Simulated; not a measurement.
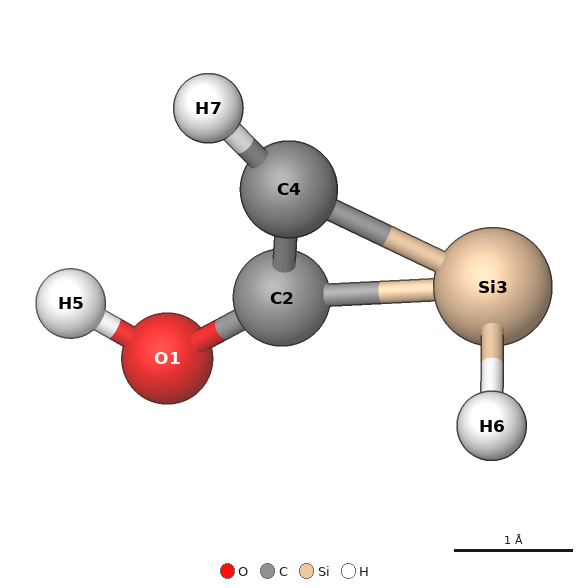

Orthographic view with a scale bar. Charge −1, singlet. Computed geometry: PBE0-D4/def2-TZVPD optimisation. No frequency run is at hand to confirm it as a minimum.

Reconstruct the coordinates (Å) as seen: x to the right, y up, z towards the viewer, origin at the mean of the atomic positions.

```xyz
7
C2H3OSi
O   -1.01  -0.65  -1.27
C   -0.04  -0.14  -0.45
Si   1.76  -0.05   0.14
C    0.03   0.78   0.48
H   -1.83  -0.19  -1.06
H    1.75  -1.23   1.19
H   -0.66   1.47   0.97
```

The PBE0-D4/def2-TZVPD run behind this (7 atoms in its input) took 22 s of wall time on 2 threads of Arm Neoverse V2. The host was shared, so the time is rough. The program was a development build.
